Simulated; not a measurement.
# Cl2FH2HfN: molecular dynamics

Purpose: to follow the molecule's vibrations and see whether its bonds hold. The start is relaxed first. Runs: 40 steps of 3 fs at constant energy, with velocities drawn for 1500 K; 75 steps of 1 fs at constant energy, with velocities drawn for 2000 K; 166 steps of 0.5 fs under a Langevin thermostat at 500 K.

Program: an electronic-structure code. Level of theory: RKS PBE-D4/def2-SVP. These are calculated values, not measurements.

## Step 1: The structure to begin with

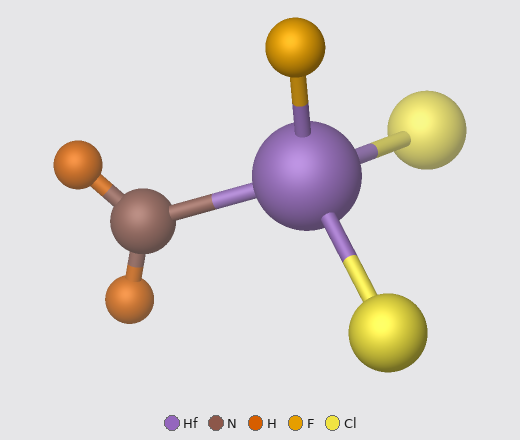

The starting structure, seen from a chosen angle (hafnium purple, nitrogen brown, hydrogen orange, fluorine amber, chlorine yellow).

Coordinates:

```xyz
7

Hf    0.0000    0.0000    0.0000
N     0.0000    0.0000    2.2100
H    -0.8770   -0.2713    2.7400
H     0.8770    0.2713    2.7400
F     1.8671    0.0000   -0.6593
Cl   -1.1869    2.0563   -0.8392
Cl   -1.1869   -2.0563   -0.8392
```

## Step 2: Preparing the start

Contents of input.yaml:

```yaml
crystal:
  periodic: [false, false, false]
  atoms:
    - { symbol: Hf, position_ang: [0.0, 0.0, 0.0] }
    - { symbol: "N", position_ang: [0.0, 0.0, 2.21] }
    - { symbol: H, position_ang: [-0.877, -0.2713, 2.74] }
    - { symbol: H, position_ang: [0.877, 0.2713, 2.74] }
    - { symbol: F, position_ang: [1.8671, 0.0, -0.6593] }
    - { symbol: Cl, position_ang: [-1.1869, 2.0563, -0.8392] }
    - { symbol: Cl, position_ang: [-1.1869, -2.0563, -0.8392] }
basis:
  gaussian: { orbitals: def2-SVP }
hamiltonian:
  xc: pbe
  dispersion: d4
relax:
  f_tol: 0.02
  max_steps: 40
```

Run with:

```
$ dft run input.yaml --threads 2 --pin off --max-ram 3072MiB --backend cpu --events-out ev --progress --plain --runs-dir out
```

Log, cut to the lines that bear on the results:

```text
Warning: RAYON_NUM_THREADS=2 ignored (pool sized by the plan → 2); use --threads N
[...]
Functional definition: PBE
[...]
1140 factors; their error is unknown
[...]
mean field -30573.49806838 eV, -1123.5553305516 hartree, gradient 1.8e-5 eV, S^2 0.000000; 0 other end points of the search recorded, 0 dependent functions left out
[...]
reference -30573.49814546 eV, -1123.5553333843 hartree; 32, 32 occupied and 74, 74 virtual orbitals, 1140 factors
relax step   1: F+E_penalty+E_count = -30573.64752218 eV  Δ(F+E_penalty+E_count) = +0.000e0 eV  max|allowed force component| = 2.666e0 eV/Å  Δτ_max = 0.0000 Å  (30 SCF iters, accepted)
[...]
relax step   3: F+E_penalty+E_count = -30574.51086482 eV  Δ(F+E_penalty+E_count) = -7.720e-2 eV  max|allowed force component| = 1.992e-1 eV/Å  Δτ_max = 0.0836 Å  (35 SCF iters, accepted)
[...]
relax step   5: F+E_penalty+E_count = -30574.51674933 eV  Δ(F+E_penalty+E_count) = -7.373e-4 eV  max|allowed force component| = 2.184e-2 eV/Å  Δτ_max = 0.0369 Å  (29 SCF iters, accepted)
[...]
relax step   7: F+E_penalty+E_count = -30574.51751166 eV  Δ(F+E_penalty+E_count) = -4.369e-4 eV  max|allowed force component| = 7.295e-2 eV/Å  Δτ_max = 0.0087 Å  (30 SCF iters, accepted)
[...]
relax step   8: F+E_penalty+E_count = -30574.51768726 eV  Δ(F+E_penalty+E_count) = -1.756e-4 eV  max|allowed force component| = 2.053e-3 eV/Å  Δτ_max = 0.0196 Å  (30 SCF iters, accepted)
[...]
relax step   9: F+E_penalty+E_count = -30574.51773967 eV  Δ(F+E_penalty+E_count) = -5.241e-5 eV  max|allowed force component| = 7.606e-3 eV/Å  Δτ_max = 0.0210 Å  (29 SCF iters, accepted)
1140 factors; their error is unknown
[...]
mean field -30574.35027127 eV, -1123.5866484303 hartree, gradient 1.4e-5 eV, S^2 0.000000; 1 other end points of the search recorded, 0 dependent functions left out
[...]
reference -30574.35034777 eV, -1123.5866512416 hartree; 32, 32 occupied and 74, 74 virtual orbitals, 1140 factors
Total energy: -30574.51781617 eV, -1123.5928055917 hartree
Atom 0 at    -0.009777     0.002017     0.011644 Å, force    -0.003695    -0.000560     0.003586 eV/Å
Atom 1 at     0.000828    -0.000456     2.022992 Å, force    -0.000589     0.000870     0.000667 eV/Å
Atom 2 at    -0.830341    -0.034134     2.626206 Å, force     0.007606     0.000784    -0.002525 eV/Å
Atom 3 at     0.836540     0.033829     2.619176 Å, force    -0.006845    -0.000812    -0.000946 eV/Å
Atom 4 at     1.831896     0.055723    -0.494427 Å, force     0.002845    -0.000051    -0.001071 eV/Å
Atom 5 at    -1.219423     1.901921    -0.715849 Å, force     0.000125     0.000234     0.000632 eV/Å
Atom 6 at    -1.116424    -1.958901    -0.717443 Å, force     0.000552    -0.000465    -0.000343 eV/Å
Dipole moment:     0.096672     0.000687     0.597697 e Å
```

Wall time 27 s (2 threads of Arm Neoverse V1, shared host); peak memory 0.21 GiB.

The steps of the relaxation:

```csv
step,energy from step 1 (eV),largest force component (eV/Å)
1,0.0000,2.6661
2,-0.7861,1.1056
3,-0.8633,0.1992
4,-0.8685,0.0770
5,-0.8692,0.0218
6,-0.8696,0.1867
7,-0.8700,0.0730
8,-0.8702,0.0021
9,-0.8702,0.0076
```

Step 1 is the start.

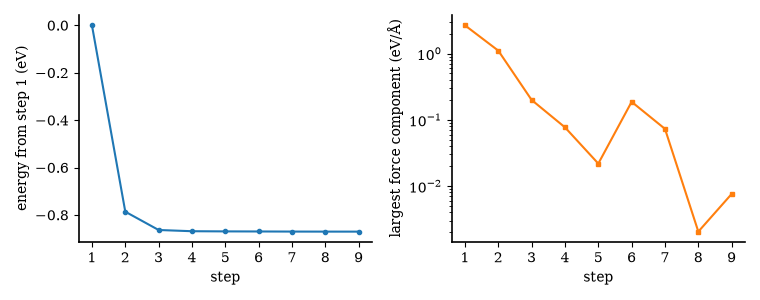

How energy and force went from step to step.

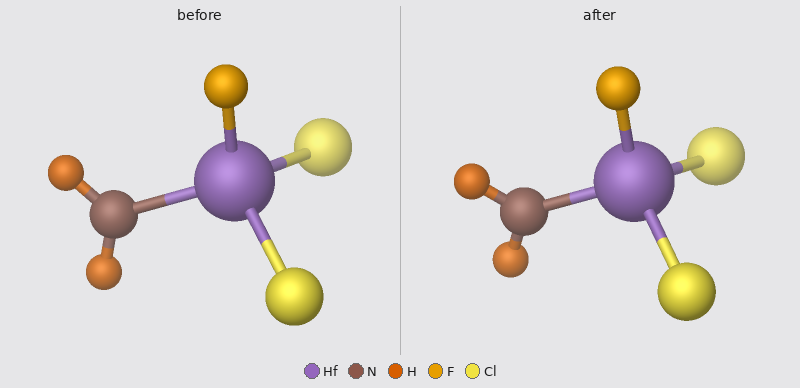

Before and after, at one scale.

After: Bond lengths: Hf1–N2 2.011 Å, N2–H3 1.028 Å, N2–H4 1.027 Å, Hf1–F5 1.911 Å, Hf1–Cl6 2.367 Å, Hf1–Cl7 2.367 Å. Angles: Hf1–N2–H3 125.6°, Hf1–N2–H4 125.8°, H3–N2–H4 108.6°, N2–Hf1–F5 105.1°, N2–Hf1–Cl6 108.1°, N2–Hf1–Cl7 108.0°, F5–Hf1–Cl6 112.9°, F5–Hf1–Cl7 113.1°, Cl6–Hf1–Cl7 109.4°.

## Step 3: Run 1

40 steps of 3 fs at constant energy, with velocities drawn for 1500 K, from the relaxed start.

Contents of input.yaml:

```yaml
crystal:
  periodic: [false, false, false]
  atoms:
    - { symbol: Hf, position_ang: [-0.009777, 0.002017, 0.011644] }
    - { symbol: "N", position_ang: [0.000828, -0.000456, 2.022992] }
    - { symbol: H, position_ang: [-0.830341, -0.034134, 2.626206] }
    - { symbol: H, position_ang: [0.83654, 0.033829, 2.619176] }
    - { symbol: F, position_ang: [1.831896, 0.055723, -0.494427] }
    - { symbol: Cl, position_ang: [-1.219423, 1.901921, -0.715849] }
    - { symbol: Cl, position_ang: [-1.116424, -1.958901, -0.717443] }
basis:
  gaussian: { orbitals: def2-SVP }
hamiltonian:
  xc: pbe
  dispersion: d4
md:
  timestep: 3.0
  n_steps: 40
  ensemble: nve
  temperature: 1500.0
  initial_velocities: maxwell_boltzmann
  seed: 596584
```

Run with:

```
$ dft run input.yaml --threads 2 --pin off --max-ram 3072MiB --backend cpu --events-out ev --progress --plain --runs-dir out
```

Log, cut to the lines that bear on the results:

```text
Warning: RAYON_NUM_THREADS=2 ignored (pool sized by the plan → 2); use --threads N
[...]
[... 1 set-up line as earlier in the session ...]
[...]
1140 factors; their error is unknown
[...]
mean field -30574.35018138 eV, -1123.5866451269 hartree, gradient 1.7e-5 eV, S^2 0.000000; 0 other end points of the search recorded, 0 dependent functions left out
[...]
reference -30574.35025787 eV, -1123.5866479379 hartree; 32, 32 occupied and 74, 74 virtual orbitals, 1140 factors
md step     0: t =     0.00 fs  T =  1500.0 K  F+E_penalty+E_count = -30574.51764977 eV  E_kin = 0.969450 eV  conserved = -30573.54819978 eV  (30 SCF iters)
[...]
md step    10: t =    30.00 fs  T = 218008.4 K  F+E_penalty+E_count = -30558.76918467 eV  E_kin = 140.898814 eV  conserved = -30417.87037109 eV  (193 SCF iters, 63 dispersion substeps)
[...]
md step    40: t =   120.00 fs  T = 213616.4 K  F+E_penalty+E_count = -30555.93663097 eV  E_kin = 138.060308 eV  conserved = -30417.87632250 eV  (862 SCF iters, 61 dispersion substeps)
Total energy: -30555.93673933 eV, -1122.9099636125 hartree
Atom 0 at    -0.111995    -0.020363    -0.466164 Å, force    -0.319637     0.195555     0.001870 eV/Å
Atom 1 at   -10.568388     2.684905    -2.869885 Å, force     0.001911    -0.000608     0.000318 eV/Å
Atom 2 at    19.452426     5.671278    44.163330 Å, force    -0.000014    -0.000007    -0.000034 eV/Å
Atom 3 at   139.236560   -35.238369    90.676122 Å, force    -0.000001     0.000001    -0.000000 eV/Å
Atom 4 at     1.576908     0.090793     0.340942 Å, force     0.377383     0.028163     0.125954 eV/Å
Atom 5 at    -1.226805     2.070693    -0.480995 Å, force     0.050584    -0.445683    -0.076882 eV/Å
Atom 6 at    -0.793680    -2.254111    -0.745949 Å, force    -0.110225     0.222578    -0.051227 eV/Å
Dipole moment:    -7.074856     1.213415    -6.738673 e Å
```

It took 10 min on 2 threads of Arm Neoverse V1, shared host; peak memory 0.21 GiB.

## Step 4: What the atoms did

The trajectory, every 2 steps (energies from step 0):

```csv
time (fs),T (K),potential energy change (meV/atom),total energy change (meV/atom)
0.0,1500,0.0,0.00
6.0,2096,316.4,371.49
12.0,201607,1011.7,19487.27
18.0,222227,1933.6,22312.98
24.0,220414,2017.2,22229.19
30.0,218008,2249.8,22239.69
36.0,215717,2463.2,22241.57
42.0,214635,2561.6,22240.11
48.0,214181,2602.8,22239.29
54.0,213898,2628.7,22239.09
60.0,213684,2648.7,22239.28
66.0,213624,2654.0,22239.10
72.0,213623,2653.9,22238.87
78.0,213554,2660.3,22238.99
84.0,213479,2667.4,22239.14
90.0,213492,2666.2,22239.12
96.0,213577,2658.2,22238.94
102.0,213623,2653.8,22238.85
108.0,213586,2657.5,22239.09
114.0,213582,2657.9,22239.10
120.0,213616,2654.4,22238.84
```

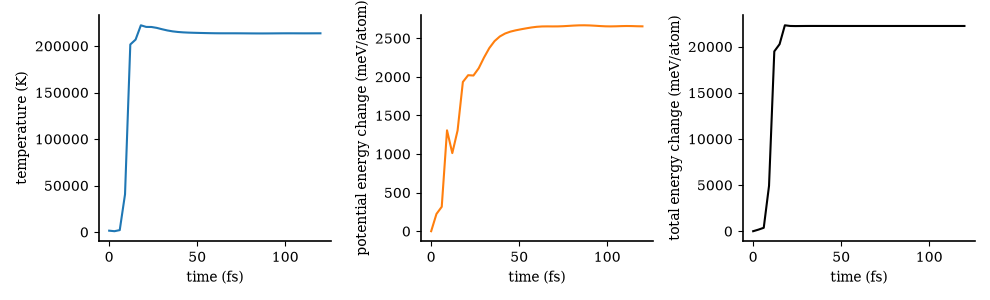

Time series of the run, each on its own scale.

Bonds that form or break, judged by distance (formed within 1.15 times the sum of covalent radii and held on average over 12 fs, broken when stretched by half; pairs already stretched at the start don't count as bonds):

```csv
time (fs),bond,event
12.0,N2–H4,breaks
18.0,N2–H3,breaks
45.0,Hf1–N2,breaks
```

On run 1: The temperature runs away to 222227 K: the integration has become unstable, and nothing after that is physical.

## Step 5: Run 2

75 steps of 1 fs at constant energy, with velocities drawn for 2000 K, from the relaxed start.

input.yaml, as its differences from that of step 3:

```diff
@@ -16,7 +16,7 @@
 md:
-  timestep: 3.0
-  n_steps: 40
+  timestep: 1.0
+  n_steps: 75
   ensemble: nve
-  temperature: 1500.0
+  temperature: 2000.0
   initial_velocities: maxwell_boltzmann
-  seed: 596584
+  seed: 412630
```

Run with:

```
$ dft run input.yaml --threads 2 --pin off --max-ram 3072MiB --backend cpu --events-out ev --progress --plain --runs-dir out
```

Log, cut to the lines that bear on the results:

```text
Warning: RAYON_NUM_THREADS=2 ignored (pool sized by the plan → 2); use --threads N
[...]
[... 1 set-up line as earlier in the session ...]
[...]
1140 factors; their error is unknown
[...]
mean field -30574.35018138 eV, -1123.5866451269 hartree, gradient 1.7e-5 eV, S^2 0.000000; 0 other end points of the search recorded, 0 dependent functions left out
[...]
reference -30574.35025787 eV, -1123.5866479379 hartree; 32, 32 occupied and 74, 74 virtual orbitals, 1140 factors
md step     0: t =     0.00 fs  T =  2000.0 K  F+E_penalty+E_count = -30574.51764977 eV  E_kin = 1.292600 eV  conserved = -30573.22504978 eV  (30 SCF iters)
[...]
md step     9: t =     9.00 fs  T =  1516.3 K  F+E_penalty+E_count = -30574.20008444 eV  E_kin = 0.979958 eV  conserved = -30573.22012603 eV  (30 SCF iters, 5 dispersion substeps)
[...]
md step    18: t =    18.00 fs  T =   806.5 K  F+E_penalty+E_count = -30573.72666257 eV  E_kin = 0.521230 eV  conserved = -30573.20543219 eV  (31 SCF iters, 5 dispersion substeps)
[...]
md step    27: t =    27.00 fs  T =   695.5 K  F+E_penalty+E_count = -30573.65174621 eV  E_kin = 0.449508 eV  conserved = -30573.20223817 eV  (30 SCF iters, 5 dispersion substeps)
[...]
md step    36: t =    36.00 fs  T =   909.0 K  F+E_penalty+E_count = -30573.79874634 eV  E_kin = 0.587490 eV  conserved = -30573.21125614 eV  (31 SCF iters, 5 dispersion substeps)
md step    37: t =    37.00 fs  T =   836.7 K  F+E_penalty+E_count = -30573.74597539 eV  E_kin = 0.540761 eV  conserved = -30573.20521449 eV  (30 SCF iters, 5 dispersion substeps)
```

## Step 6: The output, continued: dynamics from the start

The log, continued, cut to the lines that bear on the results:

```text
md step    38: t =    38.00 fs  T =   912.4 K  F+E_penalty+E_count = -30573.80749229 eV  E_kin = 0.589680 eV  conserved = -30573.21781233 eV  (31 SCF iters, 5 dispersion substeps)
[...]
md step    47: t =    47.00 fs  T =   929.5 K  F+E_penalty+E_count = -30573.81164553 eV  E_kin = 0.600741 eV  conserved = -30573.21090428 eV  (31 SCF iters, 5 dispersion substeps)
[...]
md step    56: t =    56.00 fs  T =  1025.6 K  F+E_penalty+E_count = -30573.86789629 eV  E_kin = 0.662849 eV  conserved = -30573.20504691 eV  (30 SCF iters, 5 dispersion substeps)
[...]
md step    65: t =    65.00 fs  T =   911.0 K  F+E_penalty+E_count = -30573.79666776 eV  E_kin = 0.588771 eV  conserved = -30573.20789706 eV  (31 SCF iters, 5 dispersion substeps)
[...]
md step    74: t =    74.00 fs  T =   484.3 K  F+E_penalty+E_count = -30573.52959702 eV  E_kin = 0.312983 eV  conserved = -30573.21661437 eV  (31 SCF iters, 5 dispersion substeps)
[...]
md step    75: t =    75.00 fs  T =   338.6 K  F+E_penalty+E_count = -30573.42255437 eV  E_kin = 0.218817 eV  conserved = -30573.20373693 eV  (50 SCF iters, 5 dispersion substeps)
Total energy: -30573.42262805 eV, -1123.5525581708 hartree
Atom 0 at     0.094819    -0.057358     0.000448 Å, force     1.320105     4.027122     1.813703 eV/Å
Atom 1 at    -0.278791     0.054765     1.983328 Å, force    -0.303930    -0.603077    -2.810529 eV/Å
Atom 2 at    -1.174676    -0.210952     2.328903 Å, force    -2.002851    -0.570563    -0.333642 eV/Å
Atom 3 at     0.103003     0.185890     2.852682 Å, force     2.599738     0.928098     2.878913 eV/Å
Atom 4 at     1.931048     0.383659    -0.430609 Å, force     0.065941    -0.368916    -0.162491 eV/Å
Atom 5 at    -1.446440     1.609320    -0.741624 Å, force     0.516957     0.252954     0.010271 eV/Å
Atom 6 at    -1.328040    -1.564216    -0.652013 Å, force    -2.195961    -3.665619    -1.396224 eV/Å
Dipole moment:     0.120560    -0.387668     0.502236 e Å
```

Wall time 3.1 min (2 threads of Arm Neoverse V1, shared host); peak memory 0.21 GiB.

## Step 7: Frames and traces

The trajectory, every 4 steps (energies from step 0):

```csv
time (fs),T (K),potential energy change (meV/atom),total energy change (meV/atom)
0.0,2000,0.0,0.00
4.0,1580,40.8,2.03
8.0,1361,62.2,3.26
12.0,1255,71.2,2.42
16.0,1105,83.0,0.44
20.0,996,93.3,0.61
24.0,978,95.6,1.20
28.0,720,120.1,1.86
32.0,635,128.7,2.69
36.0,909,102.7,1.97
40.0,807,111.9,1.74
44.0,1002,92.7,0.57
48.0,1012,91.9,0.69
52.0,801,113.2,2.45
56.0,1026,92.8,2.86
60.0,990,95.5,2.26
64.0,1030,90.2,0.66
68.0,1042,88.9,0.38
72.0,603,130.5,1.56
75.0,339,156.4,3.04
```

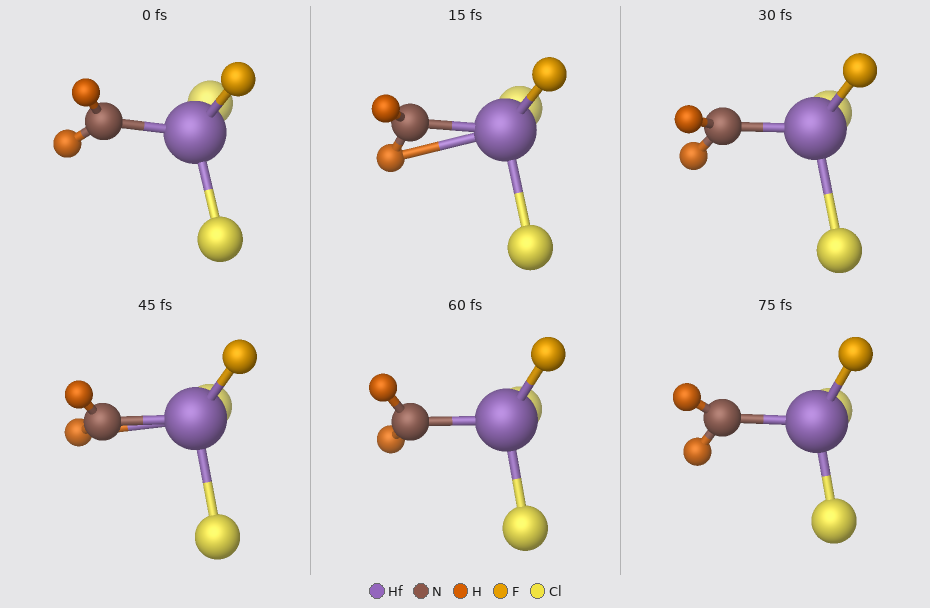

The system at six times, viewed from a chosen angle. Sticks join atoms within a bonding distance in each frame.

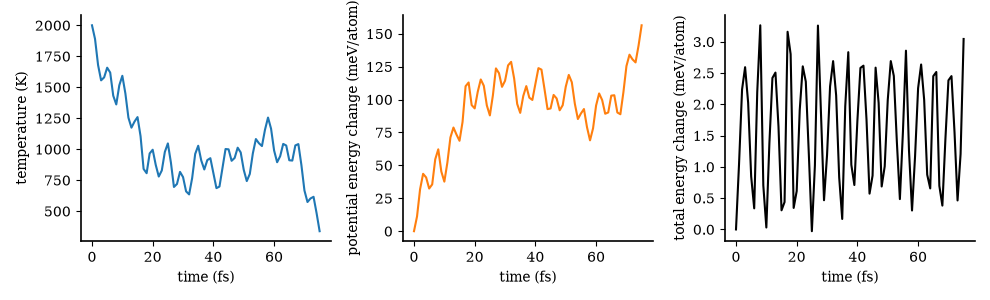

Traces against time; each panel has its own scale.

## Step 8: Positions and forces

Positions (Å) and forces (eV/Å):

```xyz
7
time_fs=9.0 T=1516 dE=0.3176
Hf    0.021    0.020    0.015   -0.344   -1.645    0.359
N    -0.054    0.032    2.052   -1.290   -0.001   -1.725
H    -0.937   -0.165    2.527   -0.901    0.180   -0.305
H     0.543   -0.172    2.802    2.193   -0.224    1.342
F     1.865    0.113   -0.507   -0.247   -0.024    0.058
Cl   -1.240    1.827   -0.708   -0.261    0.510   -0.178
Cl   -1.236   -2.007   -0.748    0.852    1.204    0.450
7
time_fs=19.0 T=966 dE=0.6708
Hf    0.053    0.031    0.020   -0.634   -2.308    0.423
N    -0.134    0.044    2.077    0.529    0.598   -3.335
H    -1.117   -0.137    2.184   -0.886   -0.306    1.146
H     0.524   -0.268    2.756    0.342   -0.415    1.247
F     1.892    0.174   -0.519   -0.226   -0.059    0.120
Cl   -1.269    1.758   -0.704   -0.448    0.831   -0.272
Cl   -1.347   -2.031   -0.770    1.322    1.658    0.671
7
time_fs=28.0 T=720 dE=0.8405
Hf    0.080    0.031    0.026   -1.446   -2.228   -0.629
N    -0.198    0.043    2.009    0.048    0.294   -1.603
H    -1.113   -0.106    2.374   -2.157    0.220   -0.161
H     0.255   -0.290    2.807    2.339   -0.590    1.831
F     1.907    0.228   -0.524   -0.032   -0.095    0.135
Cl   -1.305    1.714   -0.707   -0.300    0.715   -0.250
Cl   -1.417   -2.014   -0.774    1.548    1.685    0.677
7
time_fs=38.0 T=912 dE=0.7102
Hf    0.101    0.019    0.029   -2.146   -1.730   -1.402
N    -0.280    0.007    1.978    1.032    0.001   -1.867
H    -1.221    0.176    2.247   -1.274    0.156    0.961
H     0.407   -0.127    2.681    0.624   -0.106    1.565
F     1.923    0.282   -0.523    0.097   -0.139    0.212
Cl   -1.353    1.683   -0.716    0.077    0.354   -0.064
Cl   -1.456   -1.953   -0.763    1.590    1.465    0.595
7
time_fs=47.0 T=930 dE=0.7060
Hf    0.111    0.001    0.025   -2.276   -1.116   -1.389
N    -0.327   -0.029    1.970    0.655   -0.451   -1.706
H    -1.155    0.399    2.294   -2.050    0.557    0.449
H     0.319    0.134    2.686    1.888    0.112    1.884
F     1.940    0.325   -0.514   -0.145   -0.207    0.257
Cl   -1.394    1.664   -0.726    0.465    0.057    0.094
Cl   -1.454   -1.865   -0.739    1.464    1.048    0.411
7
time_fs=56.0 T=1026 dE=0.6498
Hf    0.111   -0.022    0.016   -1.761    0.108   -0.243
N    -0.342   -0.025    1.999   -0.102   -0.744   -3.012
H    -1.200    0.390    2.278   -1.839    0.335    0.207
H     0.258    0.222    2.708    2.549    0.588    2.599
F     1.952    0.359   -0.494   -0.400   -0.332    0.231
Cl   -1.426    1.647   -0.734    0.671   -0.070    0.165
Cl   -1.420   -1.754   -0.706    0.882    0.115    0.052
7
time_fs=66.0 T=908 dE=0.7231
Hf    0.103   -0.046    0.005   -0.113    2.355    1.360
N    -0.324    0.020    2.022    1.134   -0.702   -4.302
H    -1.286    0.092    2.185   -2.159    0.124    0.904
H     0.265    0.162    2.773    1.529    0.517    2.552
F     1.948    0.382   -0.462   -0.325   -0.431    0.069
Cl   -1.444    1.627   -0.739    0.640    0.027    0.128
Cl   -1.364   -1.632   -0.669   -0.706   -1.890   -0.710
7
time_fs=75.0 T=339 dE=1.0951
Hf    0.095   -0.057    0.000    1.320    4.027    1.814
N    -0.279    0.055    1.983   -0.304   -0.603   -2.811
H    -1.175   -0.211    2.329   -2.003   -0.571   -0.334
H     0.103    0.186    2.853    2.600    0.928    2.879
F     1.931    0.384   -0.431    0.066   -0.369   -0.163
Cl   -1.446    1.609   -0.742    0.517    0.253    0.010
Cl   -1.328   -1.564   -0.652   -2.196   -3.666   -1.396
```

Reading of run 2. The temperature starts at 2000 K and averages 888 K in the second half, where it ranges from 339 to 1256 K; a mean near half the start is what vibrations about a minimum give, since they share energy equally between motion and strain. The total energy strays from its start by at most 3.26 meV/atom, 3.5 % of the mean kinetic energy, fair for a step of 1 fs. The bonding pattern survives the run.

## Step 9: Run 3

166 steps of 0.5 fs under a Langevin thermostat at 500 K, from the relaxed start.

input.yaml, as its differences from that of step 5:

```diff
@@ -16,7 +16,8 @@
 md:
-  timestep: 1.0
-  n_steps: 75
-  ensemble: nve
-  temperature: 2000.0
+  timestep: 0.5
+  n_steps: 166
+  ensemble: nvt_langevin
+  temperature: 500.0
   initial_velocities: maxwell_boltzmann
-  seed: 412630
+  seed: 549153
+  friction: 0.02
```

Run with:

```
$ dft run input.yaml --threads 2 --pin off --max-ram 3072MiB --backend cpu --events-out ev --progress --plain --runs-dir out
```

Log, cut to the lines that bear on the results:

```text
Warning: RAYON_NUM_THREADS=2 ignored (pool sized by the plan → 2); use --threads N
[...]
[... 1 set-up line as earlier in the session ...]
[...]
1140 factors; their error is unknown
[...]
mean field -30574.35018138 eV, -1123.5866451269 hartree, gradient 1.7e-5 eV, S^2 0.000000; 0 other end points of the search recorded, 0 dependent functions left out
[...]
reference -30574.35025787 eV, -1123.5866479379 hartree; 32, 32 occupied and 74, 74 virtual orbitals, 1140 factors
md step     0: t =     0.00 fs  T =   428.6 K  F+E_penalty+E_count = -30574.51764977 eV  E_kin = 0.387780 eV  (30 SCF iters)
[...]
md step    21: t =    10.50 fs  T =   262.1 K  F+E_penalty+E_count = -30574.39376051 eV  E_kin = 0.237184 eV  (31 SCF iters, 3 dispersion substeps)
[...]
md step    42: t =    21.00 fs  T =   271.6 K  F+E_penalty+E_count = -30574.29680478 eV  E_kin = 0.245736 eV  (31 SCF iters, 3 dispersion substeps)
[...]
md step    63: t =    31.50 fs  T =   390.5 K  F+E_penalty+E_count = -30574.17246144 eV  E_kin = 0.353368 eV  (31 SCF iters, 3 dispersion substeps)
[...]
md step    82: t =    41.00 fs  T =   374.7 K  F+E_penalty+E_count = -30574.20133108 eV  E_kin = 0.339054 eV  (31 SCF iters, 3 dispersion substeps)
md step    83: t =    41.50 fs  T =   395.5 K  F+E_penalty+E_count = -30574.20305355 eV  E_kin = 0.357886 eV  (31 SCF iters, 3 dispersion substeps)
```

(Part 1 of 2 ends here.)
